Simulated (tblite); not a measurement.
## Run report: AlSi2H7Se (charge −1), molecular dynamics

The run: molecular dynamics of AlSi2H7Se, charge −1, multiplicity 2. Method and program: IPEA1-xTB, U-SCC (tblite 0.8.0).

The geometry: force field.

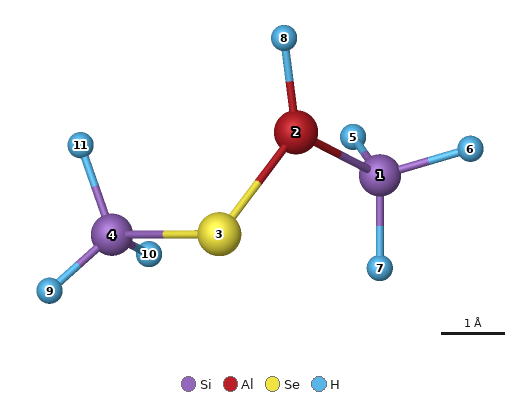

Figure 1. The structure as given in the input (ball-and-stick view, seen at a tilt; atoms are numbered from 1 in the order of the input). Sticks mark near contacts.

## Input file (calc.py)
```python
import json
import numpy as np
from ase.io import read
from tblite.ase import TBLite
from ase.units import Debye
from ase import units
from ase.md.velocitydistribution import MaxwellBoltzmannDistribution, Stationary, ZeroRotation
from ase.md.nvtberendsen import NVTBerendsen

mol = read("start.xyz")
start = mol.get_positions()

mol.calc = TBLite(
    method="IPEA1-xTB",
    charge=-1,
    multiplicity=2,
    accuracy=30,
    guess="eeq",
    electronic_temperature=5000,
    spin_polarization=1.0,
    verbosity=0,
)
MaxwellBoltzmannDistribution(mol, temperature_K=50, rng=np.random.default_rng(332))
Stationary(mol)
ZeroRotation(mol)
dyn = NVTBerendsen(mol, timestep=0.5 * units.fs, temperature_K=100, taut=100 * units.fs, trajectory="md.traj", logfile="-", loginterval=10)
dyn.run(200)
print(f"Energy: {mol.get_potential_energy():.6f} eV")
print(f"Dipole: {np.linalg.norm(mol.get_dipole_moment()) / Debye:.4f} D")
for a, q in zip(mol, mol.get_charges()):
    print(f"{a.symbol}{a.index + 1} {q:+.4f}")
print("Final positions (angstrom):")
for a in mol:
    print(f"{a.symbol:<2} {a.x:12.6f} {a.y:12.6f} {a.z:12.6f}")
json.dump(dict(energy=mol.get_potential_energy(), forces=mol.get_forces().tolist(), dipole=mol.get_dipole_moment().tolist(), charges=mol.get_charges().tolist(),
               symbols=mol.get_chemical_symbols(), start=start.tolist(), final=mol.positions.tolist()), open("results.json", "w"))
```

## File start.xyz
```
11

Si    -1.654100     1.517600     0.006700
Al    -0.802400    -0.332900     1.072500
Se     1.512400    -0.394200     1.573100
Si     2.066000    -1.158800    -0.514700
H     -2.261100     1.155200    -1.322000
H     -2.762300     2.161400     0.829800
H     -0.610300     2.556200    -0.210700
H     -1.686300    -1.573700     1.386100
H      3.445900    -1.342200    -0.621300
H      1.521400    -0.192200    -1.481200
H      1.296100    -2.453400    -0.697800
```

Machine: 1 thread of Arm Neoverse V2, 24 GiB of memory available, shared host.

Launched with:
```bash
python calc.py
```

## What the program printed
```
Time[ps]      Etot[eV]     Epot[eV]     Ekin[eV]    T[K]
0.0000        -349.6198    -349.7154       0.0956    67.2
0.0050        -349.6263    -350.0221       0.3958   278.3
0.0100        -349.6414    -350.1583       0.5169   363.6
0.0150        -349.6494    -349.8619       0.2125   149.5
0.0200        -349.6565    -349.9614       0.3049   214.4
0.0250        -349.6738    -350.2450       0.5713   401.8
0.0300        -349.6903    -350.1651       0.4748   333.9
0.0350        -349.7008    -349.9444       0.2437   171.4
0.0400        -349.7108    -350.0530       0.3421   240.6
0.0450        -349.7262    -350.2451       0.5188   364.9
0.0500        -349.7389    -350.1065       0.3675   258.5
0.0550        -349.7507    -350.1814       0.4307   302.9
0.0600        -349.7722    -350.4189       0.6466   454.8
0.0650        -349.7938    -350.2410       0.4471   314.5
0.0700        -349.8039    -350.1040       0.3002   211.1
0.0750        -349.8146    -350.2583       0.4437   312.1
0.0800        -349.8304    -350.2448       0.4144   291.5
0.0850        -349.8415    -350.1652       0.3237   227.7
0.0900        -349.8525    -350.2763       0.4238   298.1
0.0950        -349.8658    -350.2913       0.4254   299.2
0.1000        -349.8763    -350.1482       0.2719   191.2
Energy: -350.148195 eV
Dipole: 4.2472 D
Si1 -0.1639
Al2 +0.0167
Se3 -0.2378
Si4 -0.0097
H5 -0.0690
H6 -0.0665
H7 -0.0545
H8 -0.1855
H9 -0.0898
H10 -0.0678
H11 -0.0722
Final positions (angstrom):
Si    -1.735848     1.639350    -0.003219
Al    -0.904019    -0.509436     0.925670
Se     1.607956    -0.412633     1.582838
Si     1.973686    -1.092292    -0.399304
H     -2.858643     1.051063    -0.825673
H     -2.243100     2.902971     0.507897
H     -0.726361     2.005087    -1.041614
H     -1.711328    -0.971096     2.260952
H      3.416967    -1.321674    -0.338476
H      1.755587    -0.211001    -1.477131
H      1.393822    -2.219790    -0.974484
```

## Trajectory as extended XYZ (Å, eV, eV/Å), 19 of the 21 frames kept, from step=0 to step=200
```
11
Properties=species:S:1:pos:R:3:forces:R:3 step=0 time_fs=0.0 energy=-349.71538 temperature=67.2
Si   -1.6541    1.5176    0.0067   -0.2860  -0.2133   0.2285
Al   -0.8024   -0.3329    1.0725    0.0155   0.0614   0.0812
Se    1.5124   -0.3942    1.5731    0.1998  -0.4511  -0.6707
Si    2.0660   -1.1588   -0.5147   -2.5410  -0.1788   0.6267
H    -2.2611    1.1552   -1.3220    0.1009   0.8919   0.7326
H    -2.7623    2.1614    0.8298    0.6505  -0.0830  -1.0857
H    -0.6103    2.5562   -0.2107   -0.7679  -0.3084  -0.0812
H    -1.6863   -1.5737    1.3861    0.3779  -0.1250   0.1219
H     3.4459   -1.3422   -0.6213    0.7069  -0.1484  -0.1749
H     1.5214   -0.1922   -1.4812    0.5621  -0.6376   0.2857
H     1.2961   -2.4534   -0.6978    0.9812   1.1921  -0.0641
11
Properties=species:S:1:pos:R:3:forces:R:3 step=10 time_fs=5.0 energy=-350.02211 temperature=278.3
Si   -1.6573    1.5178    0.0096   -0.2033  -1.0740   1.2306
Al   -0.7948   -0.3316    1.0733    0.0182  -0.1215   0.1100
Se    1.5101   -0.3958    1.5756    0.2772  -0.3466  -0.7081
Si    2.0617   -1.1571   -0.5172    0.3371   0.4702   1.3467
H    -2.2495    1.2567   -1.2512   -0.5581   0.1912  -0.9654
H    -2.7654    2.2086    0.6677   -0.0159   0.2842  -0.2171
H    -0.6869    2.5017   -0.2798    0.5214   0.7897  -0.2155
H    -1.6085   -1.6135    1.4193    0.3073   0.0687   0.0540
H     3.4895   -1.3977   -0.7277   -0.7009   0.1215   0.1095
H     1.5919   -0.2383   -1.4883    0.0951   0.1978  -0.4388
H     1.3635   -2.3730   -0.6837   -0.0781  -0.5812  -0.3058
11
Properties=species:S:1:pos:R:3:forces:R:3 step=20 time_fs=10.0 energy=-350.15832 temperature=363.6
Si   -1.6616    1.5106    0.0193   -0.0908   0.1905  -1.0448
Al   -0.7872   -0.3311    1.0749    0.1505  -0.0265  -0.0208
Se    1.5086   -0.3984    1.5759    0.4395  -0.2676  -0.8699
Si    2.0574   -1.1509   -0.5090   -0.4420   0.4372   0.8286
H    -2.3250    1.4171   -1.3257    0.3527  -0.1438   0.2228
H    -2.7723    2.3247    0.4552   -0.2258   0.3579   0.4956
H    -0.7008    2.5683   -0.3814   -0.2099  -0.3922   0.2779
H    -1.4644   -1.6418    1.4664   -0.0275   0.0150   0.0537
H     3.4253   -1.4323   -0.8108    0.2608   0.0361   0.2410
H     1.6932   -0.2614   -1.5743   -0.0591   0.0066  -0.0181
H     1.4227   -2.4072   -0.7389   -0.1484  -0.2133  -0.1660
11
Properties=species:S:1:pos:R:3:forces:R:3 step=30 time_fs=15.0 energy=-349.86192 temperature=149.5
Si   -1.6679    1.5052    0.0218   -1.6077   1.6539  -1.5329
Al   -0.7784   -0.3309    1.0762    0.1309   0.0050  -0.1810
Se    1.5086   -0.4017    1.5736    0.7285  -0.1771  -0.8913
Si    2.0504   -1.1412   -0.4942   -1.0579  -0.7399  -0.5452
H    -2.3372    1.5350   -1.3741    0.5834  -0.5874   0.7289
H    -2.8041    2.4962    0.3508    0.8542  -0.7013   0.4095
H    -0.7350    2.5718   -0.4239    0.0567  -0.4906   0.4621
H    -1.3286   -1.6659    1.5253   -0.3248  -0.0190   0.0405
H     3.4043   -1.4561   -0.8340    0.3469   0.0537   0.4660
H     1.7766   -0.2799   -1.6614   -0.1181  -0.3852   0.7235
H     1.4405   -2.4957   -0.8276    0.4078   1.3880   0.3200
11
Properties=species:S:1:pos:R:3:forces:R:3 step=40 time_fs=20.0 energy=-349.96142 temperature=214.4
Si   -1.6862    1.5112    0.0134   -0.6254  -0.0698   0.5438
Al   -0.7686   -0.3309    1.0761   -0.0616  -0.2115  -0.2094
Se    1.5107   -0.4056    1.5687    0.8815  -0.0094  -0.5249
Si    2.0367   -1.1361   -0.4818    1.2919   0.6772   0.8962
H    -2.2387    1.5208   -1.3012   -0.4156  -0.5876  -1.0699
H    -2.6780    2.5378    0.3502   -0.1839   0.0440   0.5800
H    -0.7288    2.4900   -0.3714    1.1161   0.4340   0.0861
H    -1.2663   -1.6881    1.5914   -0.3760   0.2010  -0.0450
H     3.4506   -1.4614   -0.7476   -0.4149   0.3147   0.6196
H     1.8273   -0.3512   -1.6263   -0.3085   0.7935  -0.5825
H     1.5153   -2.3516   -0.8627   -0.9036  -1.5860  -0.2940
11
Properties=species:S:1:pos:R:3:forces:R:3 step=60 time_fs=30.0 energy=-350.16509 temperature=333.9
Si   -1.7258    1.5254   -0.0015    0.2565  -0.1746   0.4000
Al   -0.7544   -0.3347    1.0685   -0.6326   0.0593  -0.5253
Se    1.5226   -0.4130    1.5557    0.4247   0.2507   0.5511
Si    2.0188   -1.1239   -0.4548   -0.2968  -0.6460  -0.4345
H    -2.1547    1.2800   -1.4135    0.1284   0.6026   0.7760
H    -2.5368    2.6530    0.5857    0.3422  -0.4490  -0.7632
H    -0.4441    2.2897   -0.1717   -0.5911  -0.1255  -0.1939
H    -1.3786   -1.6005    1.6976   -0.1249  -0.0016   0.0829
H     3.4375   -1.3363   -0.2752   -0.1747  -0.0926  -0.3967
H     1.8248   -0.2487   -1.5873    0.1892  -0.0445   0.1933
H     1.4254   -2.3957   -0.9187    0.4790   0.6213   0.3105
11
Properties=species:S:1:pos:R:3:forces:R:3 step=70 time_fs=35.0 energy=-349.94443 temperature=171.4
Si   -1.7402    1.5298   -0.0045    0.2561  -1.4687   2.3073
Al   -0.7547   -0.3368    1.0586   -0.7572  -0.2594  -0.4305
Se    1.5308   -0.4157    1.5509   -0.1415   0.4684   1.2748
Si    2.0068   -1.1226   -0.4461    1.2007   0.9945   0.9270
H    -2.1030    1.3000   -1.3236   -0.5404   0.2049  -1.4920
H    -2.4446    2.6559    0.5430   -0.3530   0.6071  -0.2966
H    -0.4490    2.1168   -0.1053    0.8483   0.8473  -0.4243
H    -1.4924   -1.5298    1.7638    0.1014   0.0292   0.0906
H     3.4176   -1.2920   -0.1184   -0.1926  -0.2029  -0.8012
H     1.8697   -0.1935   -1.4950    0.1068   0.4279  -0.5625
H     1.4710   -2.3099   -0.8696   -0.5285  -1.6483  -0.5926
11
Properties=species:S:1:pos:R:3:forces:R:3 step=80 time_fs=40.0 energy=-350.05296 temperature=240.6
Si   -1.7513    1.5237    0.0072    0.8830  -0.1715  -0.2778
Al   -0.7617   -0.3410    1.0451   -0.8248  -0.4296  -0.2790
Se    1.5386   -0.4170    1.5500   -0.4123   0.4853   1.4995
Si    2.0015   -1.1168   -0.4336   -0.5740  -0.6265  -1.4241
H    -2.1349    1.3901   -1.4395    0.2283   0.3095   0.9016
H    -2.4101    2.7649    0.4142    0.0000   0.0568  -0.3353
H    -0.3468    2.1004   -0.1317   -0.8581   0.0738  -0.2406
H    -1.5804   -1.4514    1.8479    0.3180   0.1453  -0.0227
H     3.3767   -1.2990   -0.1397    0.6611  -0.3682  -0.5864
H     1.9388   -0.0864   -1.4900   -0.0077  -0.8188   0.4598
H     1.4612   -2.4474   -0.9041    0.5864   1.3438   0.3049
11
Properties=species:S:1:pos:R:3:forces:R:3 step=90 time_fs=45.0 energy=-350.24507 temperature=364.9
Si   -1.7556    1.5164    0.0184    0.2912   1.4879  -0.4965
Al   -0.7756   -0.3488    1.0292   -0.5005  -0.4364  -0.2645
Se    1.5452   -0.4168    1.5534   -0.3191   0.3790   1.2958
Si    1.9949   -1.1152   -0.4302    1.4755  -0.2219   0.0597
H    -2.1355    1.5336   -1.4129    0.0700  -0.3426   0.4202
H    -2.3836    2.8862    0.2221    0.2413  -0.7349   0.0606
H    -0.3978    2.1179   -0.2133   -0.4008  -0.0330   0.0061
H    -1.5980   -1.3450    1.9294    0.2334   0.0157   0.0518
H     3.4378   -1.3797   -0.2986   -0.4393   0.0162  -0.1747
H     2.0024   -0.1190   -1.4255   -0.2386   0.3547  -0.6493
H     1.5457   -2.3661   -0.8975   -0.4133  -0.4846  -0.3091
11
Properties=species:S:1:pos:R:3:forces:R:3 step=100 time_fs=50.0 energy=-350.10648 temperature=258.5
Si   -1.7575    1.5197    0.0268   -0.1327   0.8687   0.3738
Al   -0.7936   -0.3604    1.0111   -0.0694  -0.4099  -0.3318
Se    1.5506   -0.4155    1.5607   -0.1393   0.2183   0.7907
Si    1.9991   -1.1149   -0.4284    1.2375  -0.1600  -0.9264
H    -2.1334    1.5950   -1.3344   -0.4447  -0.9262  -1.2336
H    -2.3209    2.8736    0.0561   -0.4289   0.2991   0.7867
H    -0.5074    2.1407   -0.2995    1.1169   0.2248   0.0046
H    -1.5630   -1.2376    2.0244    0.0209  -0.1405   0.2144
H     3.4261   -1.4597   -0.4929   -0.3021   0.2122   0.3433
H     2.0109   -0.1122   -1.4687   -0.3605  -0.1290   0.0350
H     1.5460   -2.3658   -0.9528   -0.4976  -0.0576  -0.0567
11
Properties=species:S:1:pos:R:3:forces:R:3 step=110 time_fs=55.0 energy=-350.18136 temperature=302.9
Si   -1.7592    1.5320    0.0347    0.5648   1.4826  -1.9470
Al   -0.8123   -0.3754    0.9906   -0.0714  -0.4218  -0.0503
Se    1.5556   -0.4136    1.5702    0.0384  -0.0050   0.0813
Si    2.0126   -1.1156   -0.4335   -0.6930  -0.7303  -1.5520
H    -2.2017    1.4578   -1.4346    0.2764  -0.4754   1.1599
H    -2.3390    2.8927    0.0540   -0.2314  -0.1289   0.4343
H    -0.4388    2.1841   -0.3716   -0.5220  -0.5453   0.3183
H    -1.5171   -1.1583    2.1593    0.0735  -0.0006  -0.0218
H     3.3667   -1.4993   -0.6134    0.6773  -0.0237   0.4003
H     1.9384   -0.1214   -1.5166   -0.2796  -0.4078   0.5209
H     1.4343   -2.3918   -1.0216    0.1671   1.2561   0.6562
11
Properties=species:S:1:pos:R:3:forces:R:3 step=120 time_fs=60.0 energy=-350.41887 temperature=454.8
Si   -1.7570    1.5554    0.0290    0.2641   0.5986  -0.3910
Al   -0.8313   -0.3939    0.9702   -0.0740  -0.4391   0.3338
Se    1.5606   -0.4117    1.5799    0.2008  -0.1558  -0.4935
Si    2.0232   -1.1215   -0.4492    0.8928   0.5279   0.9166
H    -2.2255    1.2139   -1.3283   -0.0191   0.1487   0.3992
H    -2.4110    2.8885    0.1513    0.0786  -0.4000  -0.1480
H    -0.4506    2.1261   -0.3798   -0.2633  -0.0702   0.0485
H    -1.4562   -1.0821    2.2877    0.0733   0.0793  -0.2342
H     3.4122   -1.5287   -0.6369   -0.3810   0.2341   0.3302
H     1.8037   -0.1882   -1.4799   -0.0209   0.7859  -0.4999
H     1.3296   -2.2043   -0.9691   -0.7513  -1.3093  -0.2616
11
Properties=species:S:1:pos:R:3:forces:R:3 step=130 time_fs=65.0 energy=-350.24098 temperature=314.5
Si   -1.7528    1.5830    0.0211   -0.0878  -0.9859   1.5256
Al   -0.8505   -0.4158    0.9529    0.0895  -0.2591   0.4550
Se    1.5661   -0.4103    1.5879    0.3393  -0.2450  -0.8972
Si    2.0368   -1.1246   -0.4607   -1.6917   0.4046  -0.0095
H    -2.2667    0.9868   -1.1583   -0.5142   0.2141  -0.8443
H    -2.4770    2.8146    0.2194   -0.1814   0.3679  -0.3861
H    -0.4902    2.0636   -0.3886    0.7761   0.6228  -0.5331
H    -1.3821   -0.9926    2.3652   -0.0726  -0.0298  -0.1285
H     3.4016   -1.5152   -0.5893   -0.0115  -0.0269  -0.0425
H     1.6766   -0.1368   -1.4989    0.5305  -0.3434   0.5156
H     1.1257   -2.1983   -0.9269    0.8238   0.2808   0.3450
11
Properties=species:S:1:pos:R:3:forces:R:3 step=140 time_fs=70.0 energy=-350.10404 temperature=211.1
Si   -1.7482    1.6027    0.0230    0.5364  -1.1494  -0.2372
Al   -0.8685   -0.4395    0.9398    0.2505   0.1090   0.4837
Se    1.5725   -0.4097    1.5931    0.3422  -0.2528  -1.0387
Si    2.0380   -1.1237   -0.4700   -1.9174   0.2153   1.1010
H    -2.3925    0.8474   -1.1249    0.3353   1.1993   0.5018
H    -2.5679    2.7990    0.1955    0.1898  -0.0005  -0.4877
H    -0.4309    2.1124   -0.4928   -1.1015  -0.0846  -0.0142
H    -1.3262   -0.9112    2.4099   -0.1990  -0.1173  -0.0582
H     3.3939   -1.5074   -0.5474    0.2794  -0.1671  -0.1880
H     1.6617   -0.1284   -1.4370    0.3916   0.0579  -0.1298
H     1.0739   -2.1830   -0.8322    0.8928   0.1902   0.0672
11
Properties=species:S:1:pos:R:3:forces:R:3 step=160 time_fs=80.0 energy=-350.24479 temperature=291.5
Si   -1.7333    1.6192    0.0316   -0.5238  -0.1694  -0.2623
Al   -0.8960   -0.4820    0.9277    0.4466   0.4227   0.4239
Se    1.5875   -0.4104    1.5942   -0.0405  -0.1359  -0.8353
Si    2.0155   -1.1090   -0.4547   -1.4875  -0.0966   0.2753
H    -2.5691    1.0854   -1.0358    0.0775  -0.4370  -0.2555
H    -2.6005    2.7967   -0.0615    0.1083   0.3504   0.6054
H    -0.7258    2.2317   -0.7997    0.3691  -0.0972  -0.1296
H    -1.3573   -0.8270    2.4285   -0.1714  -0.0874  -0.1872
H     3.3606   -1.5241   -0.5691    0.5541  -0.1134  -0.0260
H     1.8397   -0.0440   -1.4664   -0.0367  -0.8554   0.4761
H     1.2284   -2.3629   -0.7549    0.7043   1.2192  -0.0849
11
Properties=species:S:1:pos:R:3:forces:R:3 step=170 time_fs=85.0 energy=-350.16523 temperature=227.7
Si   -1.7308    1.6244    0.0353   -0.6008   0.4085  -2.4024
Al   -0.9038   -0.4977    0.9278    0.4675   0.6512   0.0566
Se    1.5951   -0.4115    1.5909   -0.3171  -0.0150  -0.3602
Si    1.9966   -1.0991   -0.4362    0.7241  -0.6358   0.7295
H    -2.6485    1.1290   -1.0977    0.7027  -0.0884   0.8854
H    -2.5476    2.8610   -0.0564    0.1966  -0.0995   0.7357
H    -0.8096    2.2691   -0.9907   -0.1872  -0.7433   0.8609
H    -1.4385   -0.8201    2.3811   -0.1169  -0.1297  -0.0025
H     3.3790   -1.5299   -0.5909   -0.0779   0.2134   0.2950
H     1.9290   -0.1346   -1.4574   -0.3852   0.4748  -0.5797
H     1.3888   -2.3396   -0.8064   -0.4059  -0.0361  -0.2183
11
Properties=species:S:1:pos:R:3:forces:R:3 step=180 time_fs=90.0 energy=-350.27627 temperature=298.1
Si   -1.7329    1.6321    0.0220   -0.0325  -0.0625   0.2052
Al   -0.9073   -0.5076    0.9285    0.4680   0.6748  -0.1735
Se    1.6015   -0.4125    1.5865   -0.5873   0.1609   0.3120
Si    1.9827   -1.0927   -0.4135    1.2912  -0.1434  -0.9206
H    -2.6052    1.1355   -0.9969   -0.7976  -0.4613  -0.2808
H    -2.4557    2.9126    0.1123    0.0373  -0.1334   0.3177
H    -0.9008    2.1629   -1.0180    0.8963   0.1339  -0.1479
H    -1.5453   -0.8434    2.3320   -0.0129  -0.1424   0.0992
H     3.3939   -1.4917   -0.5492   -0.3339   0.3113   0.3330
H     1.9356   -0.1648   -1.5314   -0.3298  -0.0514   0.3120
H     1.4650   -2.3214   -0.9120   -0.5987  -0.2865  -0.0562
11
Properties=species:S:1:pos:R:3:forces:R:3 step=190 time_fs=95.0 energy=-350.29126 temperature=299.2
Si   -1.7355    1.6391    0.0083    0.2579  -0.7839   0.1566
Al   -0.9068   -0.5113    0.9279    0.2510   0.6349  -0.1743
Se    1.6060   -0.4131    1.5832   -0.8579   0.3348   0.9858
Si    1.9783   -1.0886   -0.3983   -0.4274  -1.0566  -2.2160
H    -2.7035    1.0594   -0.9224   -0.2341   0.3303   0.1708
H    -2.3514    2.9283    0.3482    0.0399  -0.2084  -0.3438
H    -0.8236    2.0661   -1.0468    0.0575   0.1267   0.1806
H    -1.6511   -0.8985    2.3014    0.1934  -0.0777  -0.0527
H     3.3616   -1.3946   -0.4382    0.6183  -0.1631  -0.0413
H     1.8654   -0.1875   -1.5538   -0.1679  -0.1346   0.5755
H     1.4140   -2.3500   -1.0155    0.2693   0.9976   0.7587
11
Properties=species:S:1:pos:R:3:forces:R:3 step=200 time_fs=100.0 energy=-350.14819 temperature=191.2
Si   -1.7358    1.6394   -0.0032    0.3368  -1.5026  -0.1079
Al   -0.9040   -0.5094    0.9257    0.1077   0.5683  -0.2071
Se    1.6080   -0.4126    1.5828   -1.0178   0.3957   1.2839
Si    1.9737   -1.0923   -0.3993    1.3626   0.1432  -0.1328
H    -2.8586    1.0511   -0.8257    0.6862   0.8721   0.4496
H    -2.2431    2.9030    0.5079   -0.0841   0.0786  -0.5669
H    -0.7264    2.0051   -1.0416   -0.7772   0.0267   0.4846
H    -1.7113   -0.9711    2.2609    0.2982  -0.0081  -0.1096
H     3.4170   -1.3217   -0.3385   -0.4562  -0.0849  -0.4305
H     1.7556   -0.2110   -1.4771   -0.0026   0.8351  -0.5129
H     1.3938   -2.2198   -0.9745   -0.4536  -1.3243  -0.1503
```

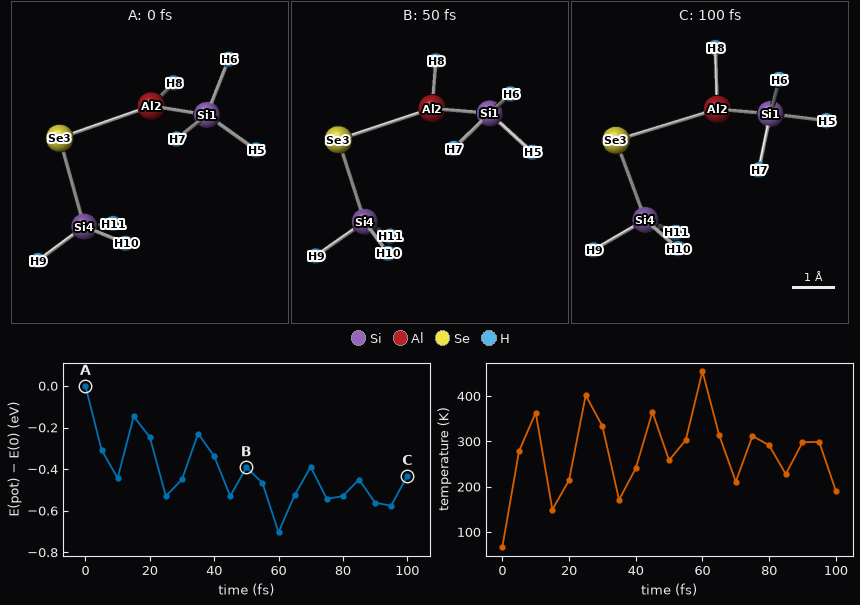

Figure 2. Frames of the molecular dynamics (ball-and-stick, seen at a tilt) above the curves, on which the letters mark them. The trajectory kept here has 21 frames over 100 fs. The temperature starts at 67 K, ranges from 67 to 455 K and averages 287 K over the second half. The potential energy ends 0.433 eV below its first value. After an unweighted best fit of the last frame on the first, the root-mean-square displacement is 0.52 Å.

## Summary

| quantity | value |
| --- | --- |
| outcome | finished |
| mean temperature over the second half | 287 K |
| trajectory | 21 frames kept, 100 fs |
| potential energy (last step) | −12.867709 hartree |
| largest force (last step) | 1.686 eV/Å |
| wall time | 1.5 s |
| peak memory | 0.11 GiB |

Settings chosen away from the usual ones: accuracy; etemp; guess; spinpol. These settings are looser than, or depart from, a standard set-up, so the numbers are not reference values for this system. So short a trajectory is not equilibrated.
